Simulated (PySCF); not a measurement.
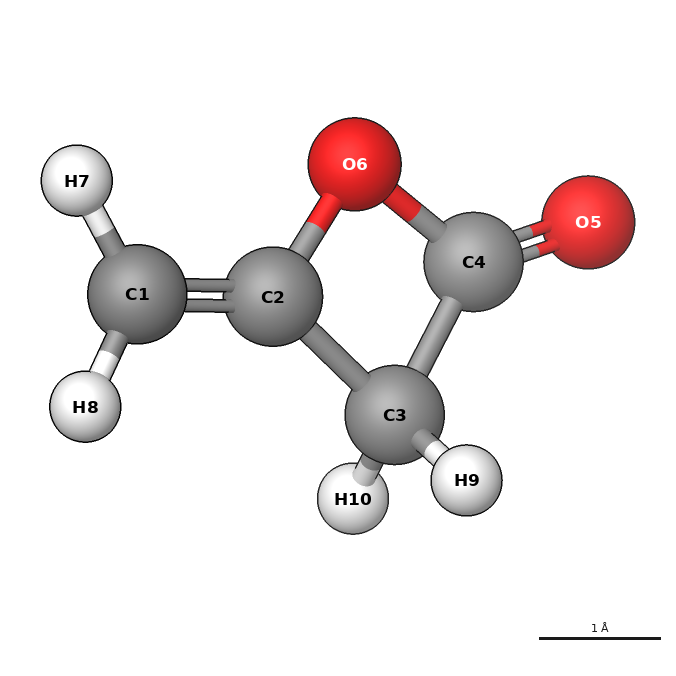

Computed geometry: PBE0-D3(BJ)/def2-SVP optimisation. No frequency run is at hand to confirm it as a minimum.

Give these bond angles: C2–C1–H7, C2–C1–H8, C1–C2–C3, C1–C2–O6, C3–C2–O6, C2–C3–C4, C2–C3–H9, C4–C3–H9, C3–C4–O5, C3–C4–O6, O5–C4–O6, C2–O6–C4.

```json
{"angle": "C2–C1–H7", "degrees": "120.6"}
{"angle": "C2–C1–H8", "degrees": "120.0"}
{"angle": "C1–C2–C3", "degrees": "139.9"}
{"angle": "C1–C2–O6", "degrees": "127.0"}
{"angle": "C3–C2–O6", "degrees": "93.1"}
{"angle": "C2–C3–C4", "degrees": "82.3"}
{"angle": "C2–C3–H9", "degrees": "116.7"}
{"angle": "C4–C3–H9", "degrees": "114.5"}
{"angle": "C3–C4–O5", "degrees": "139.4"}
{"angle": "C3–C4–O6", "degrees": "92.9"}
{"angle": "O5–C4–O6", "degrees": "127.7"}
{"angle": "C2–O6–C4", "degrees": "91.7"}
```

Time and hardware: the PBE0-D3(BJ)/def2-SVP geometry optimisation behind this (10 atoms in its input) took 18 s of wall time on one thread (processor not recorded).
